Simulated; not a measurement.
**SnSe2 (1T monolayer): band gap by G0W0 on PBEsol**

Wanted: the fundamental gap of SnSe2 (1T monolayer) with a many-body correction, and what it costs.

Calculated with an electronic-structure code; PBEsol, then G0W0 on it, plane waves, PAW.

### 1. The structure

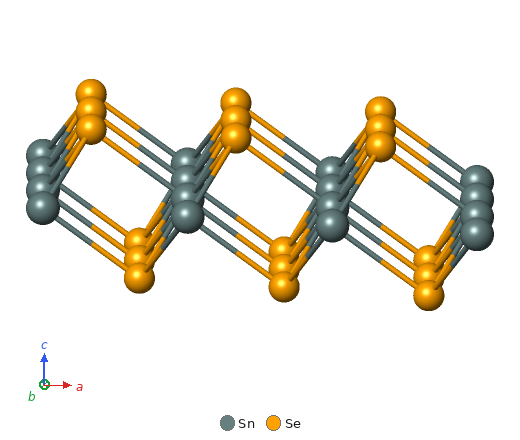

Start, viewed nearly edge on; tin teal, selenium orange. 3×3×1 cells are drawn. Some periodic images of atoms are drawn too.

The cell holds 3 atoms: 1 Sn and 2 Se. Its edges and angles: a = 3.773 Å, b = 3.773 Å, c = 29.600 Å, α = 90.0°, β = 90.0°, γ = 120.0°. Vacuum lies along c.

The structure was relaxed with PBEsol-D3(BJ). The runs that relaxed it are not among those shown. The Coulomb interaction is cut off across the vacuum.

### 2. Bands along the symmetry lines

Levels along a band path, at the cheap level, show where the edges lie and whether the meshes to come will hold them.

This step: DFT, PBEsol, plane waves, PAW; PAW set soft_1.

input.yaml

```yaml
crystal:
  lattice:
    - [3.7734635746, 0.0, 0.0]
    - [-1.8867317873, 3.2679153158, 0.0]
    - [0.0, 0.0, 29.6]
  atoms:
    - { symbol: Sn, position: [0.0, 0.0, 0.5] }
    - { symbol: Se, position: [0.3333333333, 0.6666666667, 0.5537491914] }
    - { symbol: Se, position: [0.6666666667, 0.3333333333, 0.4462508086] }
  periodic: [true, true, false]
kpoints:
  mp_grid: { grid: [6, 6, 1] }
  band_path:
    path:
      - [0, 0, 0]
      - [0.5, 0, 0]
      - [0.3333333333333, 0.3333333333333, 0]
      - [0, 0, 0]
    npoints: 10
hamiltonian:
  xc: pbesol
  pseudopotentials: { kind: paw, paw: { folder: soft_1 }, xc_functional: pbe }
scf:
  occupations: { method: fermi_dirac, width: 0.02 }
  n_extra_bands: 5
output:
  eigenvalues: true
  write_density: true
  write_potential: true
  elf: true
  volumetric_format: npy
```

The run is started by

```bash
$ dft run input.yaml --threads 8 --pin off --max-ram 17510MiB --backend cpu --events-out ev --progress --plain --runs-dir out
```

Numbers of over 12 decimals in the logs are rounded to 6 here.

What it wrote:

```text
scf.n_extra_bands = 5 over 23 filled bands (N_el = 46.0): the run solves 28 bands
Engine: dft, aarch64-unknown-linux-gnu
Pseudopotentials: kind: paw
Pseudopotential: Sn, paw, valence charge 14, recommended cutoff 420 eV (normal), soft_1/Sn.paw
Pseudopotential: Se, paw, valence charge 16, recommended cutoff 420 eV (normal), soft_1/Se.paw
Functional definition: PBEsol
  exchange = pbesol_x
  correlation = pbesol_c
Crystal: 3 atoms, lattice volume = 365.008 Å³
Basis set: ecut = 420 eV, 7167 PW (Γ)
Bands: 28, of which v1, the nominal top of the filled ones, is band 23 counted from 1 (22 counted from 0)
Symmetry: 12 space group operations
Space group: P-3m1 (ITA 164), of the structure as read, at distance tolerance 7.1e-5 Å
k-points: 7 of 36
Non-local potential: Sn, projectors of the file, l = 0: 2, l = 1: 2, l = 2: 2, l = 3: 1
Non-local potential: Se, projectors of the file, l = 0: 2, l = 1: 2, l = 2: 3, l = 3: 1
PAW form: soft (Blöchl's): semilocal exchange-correlation on the pseudo side does not see the compensation charge
PAW frozen core: Sn, regenerated for the run's functional, and the local potential with it (the file was generated under x = pbe(κ = 0.804, μ = 0.219515), c = pbe(β = 0.066725))
PAW frozen core: Se, regenerated for the run's functional, and the local potential with it (the file was generated under x = pbe(κ = 0.804, μ = 0.219515), c = pbe(β = 0.066725))
PAW one-centre angular grid: Sn, 590 points (default); XC on 64 Gauss nodes
PAW one-centre angular grid: Se, 590 points (default); XC on 64 Gauss nodes
Initial density: superposition of atomic densities (neutral atoms: chi_scale 0, normalization atom)
Initial wavefunctions: pseudopotential atomic-orbital guess
Functional: x = pbesol(κ = 0.804, μ = 0.123457), c = pbesol(β = 0.046)
iter 1 solved again at ethr=2.06e-3 eV; its pass at ethr=3.10e-3 eV (dr2=9.46e-1 eV) is discarded
SCF iter   1: F=—  HF=-16799.521709 eV  |F-HF|=—  |Δ(HF+E_count)|=         —  Δρ=1.35e-2  dr2=9.36e-1  ethr=2.06e-3  ⟨swp⟩=1.1  Hψ=1571  notcnv=0
preconditioner: auto → Resta (q_TF=auto, 1.932 Å⁻¹)  ε∞=1.4  [insulator: Δε(μ)=1.062 eV  Ē_g=15.657 eV  σ=0.020 eV  W_gap=1.00  n_scr=24 (ndim 8)  ℏωp=9.9 eV  f_vac=0.764  D(μ)=0.00/eV (n_scr^D=0)  ε∞_Penn≈1.4  vacuum switching on, ρ_ref=1.8e-2 e/Å³]
SCF iter   2: F=—  HF=-16799.252546 eV  |F-HF|=—  |Δ(HF+E_count)|=   2.69e-1  Δρ=5.69e-3  dr2=1.25e-1  ethr=2.04e-3  ⟨swp⟩=4.3  Hψ=390  notcnv=0
SCF iter   3: F=—  HF=-16799.235878 eV  |F-HF|=—  |Δ(HF+E_count)|=   1.67e-2  Δρ=2.93e-3  dr2=3.10e-2  ethr=2.72e-4  ⟨swp⟩=3.4  Hψ=390  notcnv=0  defer=6
SCF iter   4: F=—  HF=-16799.231526 eV  |F-HF|=—  |Δ(HF+E_count)|=   4.35e-3  Δρ=8.27e-4  dr2=2.25e-3  ethr=6.73e-5  ⟨swp⟩=3.0  Hψ=307  notcnv=0  defer=6
SCF iter   5: F=—  HF=-16799.231456 eV  |F-HF|=—  |Δ(HF+E_count)|=   6.92e-5  Δρ=1.42e-4  dr2=4.10e-5  ethr=4.89e-6  ⟨swp⟩=3.0  Hψ=333  notcnv=0  defer=6
SCF iter   6: F=—  HF=-16799.231443 eV  |F-HF|=—  |Δ(HF+E_count)|=   1.37e-5  Δρ=4.58e-5  dr2=7.21e-6  ethr=8.92e-8  ⟨swp⟩=3.1  Hψ=420  notcnv=0  defer=6
SCF iter   7: F=—  HF=-16799.231442 eV  |F-HF|=—  |Δ(HF+E_count)|=   3.53e-7  Δρ=1.23e-5  dr2=2.72e-7  ethr=1.57e-8  ⟨swp⟩=3.0  Hψ=342  notcnv=0  defer=6
SCF iter   8: F=-16799.231443 eV  HF=-16799.231443 eV  |F-HF|=1.83e-8  |Δ(HF+E_count)|=   2.73e-7  Δρ=2.00e-6  dr2=7.70e-9  ethr=2.17e-10  ⟨swp⟩=12.0  Hψ=776  notcnv=0
SCF 1 converged in 8 iterations: F = -16799.231443 eV  dr2 = 7.70e-9
  greatest PAW one-centre occupation: 1.000 electrons in one spin orbital (limit 2), on the Se atom at site 2 (counted from 0), in its partial waves of l = 2
NSCF: frozen V_eff on 31 k-points
WARN: The output density's exchange-correlation potential varies sharply where the density is thin. Do not read a vacuum level from v_tot or v_xc, or from such a field of the output density. On a cell that repeats whose density bears no net charge and no dipole along the vacuum's axis use v_es (v_loc + v_h of the components); under efield.dipole_correction with no amplitude use v_es + v_field, which holds any externa [...]
SCF converged after 8 iterations
Free energy (F): -16799.231443 eV
Harris-Foulkes:  -16799.231443 eV  (|F-HF|=1.83e-8)
Internal energy: -16799.231443 eV  (E = F + TS)
E sigma→0 (E₀):  -16799.231443 eV
Fermi energy:    -5.551251 eV
--- Per-component energies (eV) ---
  E_band       = -1500.662733
  E_kinetic    = 390.982551
  E_local      = -96015.222852  (includes V_loc(G=0)·N_el)
  E_nonlocal   = -558.427169
  E_hartree    = 47823.914307
  E_xc         = -293.266165
  E_vxc        = -260.405936  (∫ρ·V_xc dr)
  E_paw        = -8470.758536  (= ΣΔE_a)
  E_vpaw       = -705.416681  (= ΣTr[D̂ρ^β])
  E_aug_tail   = -0.000481  (compensation charges beyond the density's cutoff)
  E_ewald      = 40321.245159
  E_core_change = 2.301743  (= ΣΔE_core)
  E_smearing   = -0.000000  (= −TS)
  E_closure    = 0.000000  (closes the sum)
  Σ components = -16799.231443   (vs F -16799.231443, Δ=0.00e0)
--- Band table (eV; the first three rows and the last of 7) ---
  k-point 0: bands = [... 19 lower, -6.3909, -6.3909, -5.9796, -5.9796, -4.2257, -2.8325, -1.2696, -1.2696, ... 1 higher]
  k-point 1: bands = [... 19 lower, -7.2801, -7.0882, -7.0074, -5.9280, -3.5782, -2.0587, -0.9297 (-0.9298°), -0.6963, ... 1 higher]
  k-point 2: bands = [... 19 lower, -8.3631, -7.9109, -6.7831, -6.1633, -4.6442, -1.7765, -0.6298, -0.1618, ... 1 higher]
  k-point 6: bands = [... 19 lower, -9.7811, -9.4107, -6.9066, -6.9066, -4.1227, -0.7468, -0.7468, 0.7409, ... 1 higher]
  ° read free of the cell's end (the report's vacuum.weakly_bound_levels)
```

Wall time 2.2 s (8 threads of Arm Neoverse V1, shared host); peak memory 0.73 GiB.

Numbers from this step:

```yaml
filled_bands: 23
gap: 0.7202 eV
valence_top_at: k = (0.100, 0.000, 0.000)
conduction_bottom_at: M
least_direct_gap: 1.108 eV
cell_height: 29.60 Å
thickness_between_outer_atoms: 3.182 Å
ionisation_potential_top_face: 5.909 eV
electron_affinity_top_face: 5.189 eV
```

The gap is indirect, with the least direct gap 0.39 eV higher.

The electronic bands at the labelled points (eV, zero at the top of the highest nominally filled band):

```tsv
point	band 20	band 21	band 22	band 23	band 24	band 25	band 26	band 27
Γ	-0.48	-0.48	-0.07	-0.07	1.68	3.08	4.64	4.64
M	-2.51	-2.32	-0.86	-0.39	0.72	4.00	5.25	5.43
K	-3.87	-3.50	-1.00	-1.00	1.79	5.16	5.16	6.65
Γ	-0.48	-0.48	-0.07	-0.07	1.68	3.08	4.64	4.64
```

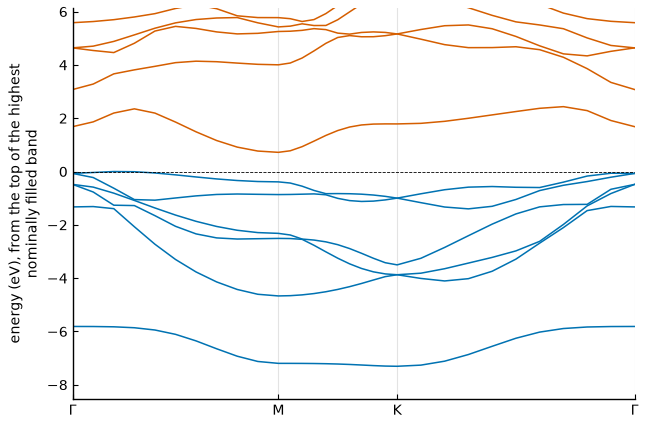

Electronic bands along the path; lines of filled and empty bands in two colours.

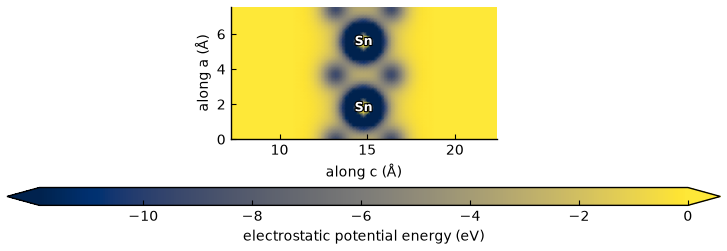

Electrostatic potential energy in the ca plane at fractional y = 0.000, with atoms of Sn within 0.2 Å of it. With pseudopotentials it is smooth inside the atoms' cores, unlike the true potential. The map starts off the cell's origin, so that atoms lie inside it. The far vacuum is left out of the map.

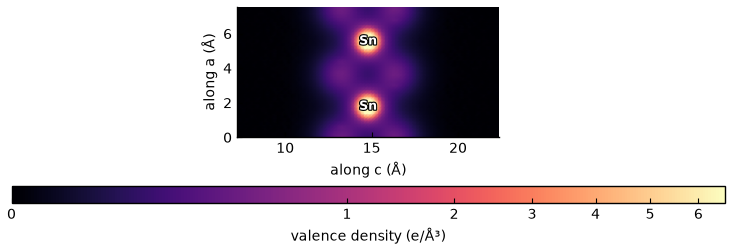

Valence density in the ca plane at fractional y = 0.000, with atoms of Sn within 0.2 Å of it. It is the smooth field of the valence electrons, not physical close to the nuclei. The map starts off the cell's origin, so that atoms lie inside it. The colour scale is stretched toward low values. The far vacuum is left out of the map.

### 3. G0W0 on the 6×6×1 mesh

Now the one-shot GW correction: screening in the RPA, then the self-energy of the levels asked for. This step takes PAW set soft_1 files.

This step: G0W0 on PBEsol, plane waves, PAW; PAW set soft_1.

input.yaml, the sections that differ from step 2:

```yaml
kpoints:
  mp_grid: { grid: [6, 6, 1] }
scf:
  occupations: { method: fixed }
  convergence: { dr2_threshold: 1.0e-10 }
gw:
  n_empty_bands: 538
  ecut_chi: 75.0
  qp_bands: [v2, c2]
  qp_kpoints: band_edges
  screening: { model: contour_deformation }
# crystal, hamiltonian: as in step 2
# output: removed
```

What it wrote:

```text
[...]
Crystal: 3 atoms, lattice volume = 365.008 Å³
Basis set: ecut = 420 eV, 7167 PW (Γ)
Bands: 28, of which v1, the nominal top of the filled ones, is band 23 counted from 1 (22 counted from 0)
Symmetry: 12 space group operations
[...]
k-points: 7 of 36
[...]
SCF iter  10: F=-16799.231443 eV  HF=-16799.231443 eV  |F-HF|=2.55e-11  |Δ(HF+E_count)|=  3.49e-10  Δρ=1.02e-7  dr2=3.67e-11  ethr=1.00e-12  ⟨swp⟩=20.7  Hψ=1201  notcnv=0
SCF 1 converged in 10 iterations: F = -16799.231443 eV  dr2 = 3.67e-11
[...]
NSCF: frozen V_eff on 7 k-points
G₀W₀ screening: q 1/7
[... further progress lines ...]
SCF converged after 10 iterations
Free energy (F): -16799.231443 eV
[...]
Internal energy: -16799.231443 eV  (E = F + TS)
E sigma→0 (E₀):  -16799.231443 eV
Fermi energy:    -5.927995 eV
[...]
--- Band table (eV; the first three rows and the last of 7) ---
  k-point 0: bands = [... 19 lower, -6.3909, -6.3909, -5.9796, -5.9796, -4.2257, -2.8325, -1.2697, -1.2697, ... 1 higher]
  k-point 1: bands = [... 19 lower, -7.2801, -7.0883, -7.0074, -5.9280, -3.5782, -2.0587, -0.9298 (-0.9298°), -0.6963, ... 1 higher]
  k-point 2: bands = [... 19 lower, -8.3631, -7.9109, -6.7831, -6.1634, -4.6442, -1.7765, -0.6298, -0.1618, ... 1 higher]
  k-point 6: bands = [... 19 lower, -9.7811, -9.4108, -6.9066, -6.9066, -4.1227, -0.7469, -0.7469, 0.7409, ... 1 higher]
  ° read free of the cell's end (the report's vacuum.weakly_bound_levels)
--- G₀W₀: contour deformation, 7 samples at zero and on the imaginary axis and 3 off it, 36 q-points, 538 empty bands' worth ---
  eigenvalues of the whole cell's RPA ε∞ on this k-mesh (on a slab, of 1 + 4πα/V) = 1.1711, 3.3726, 3.3726; static W/v taken at q = 0 is 0.503385
  gw.qp_kpoints: band_edges: 6 of 7 stored k-points solved, in 1 pass; an edge of the gap read off the rows below is read off those points alone
    valence top: of the k-points left out ik 5 came nearest to being solved in a further pass, in band 23 (counted from 1, as in the quasiparticle table): it holds the edge there only if its correction is more favourable than any solved in that band by at least 0.628 eV; those differ by 0.103 eV
    conduction bottom: of the k-points left out ik 5 came nearest to being solved in a further pass, in band 24 (counted from 1, as in the quasiparticle table): it holds the edge there only if its correction is more favourable than any solved in that band by at least 0.944 eV; those differ by 0.106 eV
    ik  band        ε_KS         Σx   Σc(E_QP)       V_xc       Z   E_QP_lin       E_QP  E_QP is
     0    22     -5.9796   -17.6230     1.4746   -15.7319  0.7179    -6.4026    -6.3961  root
     0    23     -5.9796   -17.6230     1.4746   -15.7319  0.7179    -6.4026    -6.3961  root
     0    24     -4.2257   -11.1161    -2.9147   -14.6561  0.7569    -3.5872    -3.6004  root
     0    25     -2.8325    -8.3155    -3.7246   -12.6783  0.7656    -2.1807    -2.1944  root
     1    22     -7.0074   -16.4757     2.0202   -13.9171  0.6989    -7.5631    -7.5459  root
     1    23     -5.9280   -17.5856     1.4916   -15.6658  0.7190    -6.3626    -6.3561  root
     1    24     -3.5782   -11.7257    -3.1975   -15.5770  0.7301    -2.9093    -2.9245  root
     1    25     -2.0587    -7.8939    -3.6849   -12.1722  0.7689    -1.4527    -1.4654  root
     2    22     -6.7831   -16.9624     2.0063   -14.4133  0.7029    -7.3408    -7.3259  root
     2    23     -6.1634   -17.4824     1.6026   -15.4303  0.7141    -6.6212    -6.6129  root
     2    24     -4.6442   -10.6444    -2.9817   -14.2152  0.7445    -4.0444    -4.0552  root
     2    25     -1.7765    -7.9612    -3.7668   -12.3280  0.7595    -1.1662    -1.1767  root
     3    22     -6.7735   -16.9192     1.9335   -14.4582  0.6991    -7.3105    -7.3009  root
     3    23     -6.2969   -17.4552     1.6642   -15.3339  0.7099    -6.7628    -6.7539  root
     3    24     -5.1889   -10.7168    -2.7344   -13.9990  0.7460    -4.6330    -4.6410  root
     3    25     -1.9052    -7.8185    -3.7783   -12.1870  0.7688    -1.2997    -1.3150  root
     4    22     -6.9578   -16.5323     1.7751   -14.2975  0.6973    -7.4291    -7.4176  root
     4    23     -6.4997   -17.0261     1.8349   -14.6716  0.7103    -7.0301    -7.0193  root
     4    24     -3.6581   -11.8590    -3.2183   -15.7277  0.7250    -2.9874    -3.0076  root
     4    25     -1.2274    -7.8091    -3.9643   -12.3763  0.7533    -0.6113    -0.6245  root
     6    22     -6.9066   -16.8874     1.9831   -14.3898  0.6953    -7.4320    -7.4211  root
     6    23     -6.9066   -16.8874     1.9831   -14.3898  0.6953    -7.4320    -7.4211  root
     6    24     -4.1227   -11.0006    -3.1065   -14.7254  0.7325    -3.4905    -3.5044  root
     6    25     -0.7469    -7.9368    -4.0030   -12.5443  0.7465    -0.1240    -0.1424  root
```

It took 2.4 min on 8 threads; peak memory 5.7 GiB; 18 min of CPU time.

Numbers from this step:

- bands summed: 561
- plane waves in the screening matrix: 551
- q-points in the mesh: 36
- G0W0 gap on the mesh: 1.715 eV
- k of the valence top: 0, 0.1667, 0
- k of the conduction bottom: 0, -0.5, 0
- starting gap on the mesh: 0.7391 eV
- Z at the valence top: 0.7190
- Z at the conduction bottom: 0.7460
- least direct G0W0 gap on the computed points: 2.113 eV

The gap on the mesh goes from 0.74 eV to 1.72 eV, a correction of +0.98 eV. Between the two edge states, bare exchange in place of the xc potential would open the gap by 5.20 eV, and correlation takes back 4.23 eV.

(Continued in part 2 of 2.)

[Paths, hosts, dates, memory and timing lines, banners, echoed tables and standing remarks are left out of the program output.]

[Logs are printed without paths, hosts, clocks, repeated set-up lines and the standing remarks that a program may print on its own settings, such as how far it seeks lower states.]

[Runs of the session that timed out or met a known fault of the program may be left out.]

[Cells called generated may have been cut or substituted from an entry of the Crystallography Open Database or the Materials Project.]

[Hosts, paths, dates, database ids (printed as entryN), source tags and the programs' standing remarks are cut or masked in the printed files.]
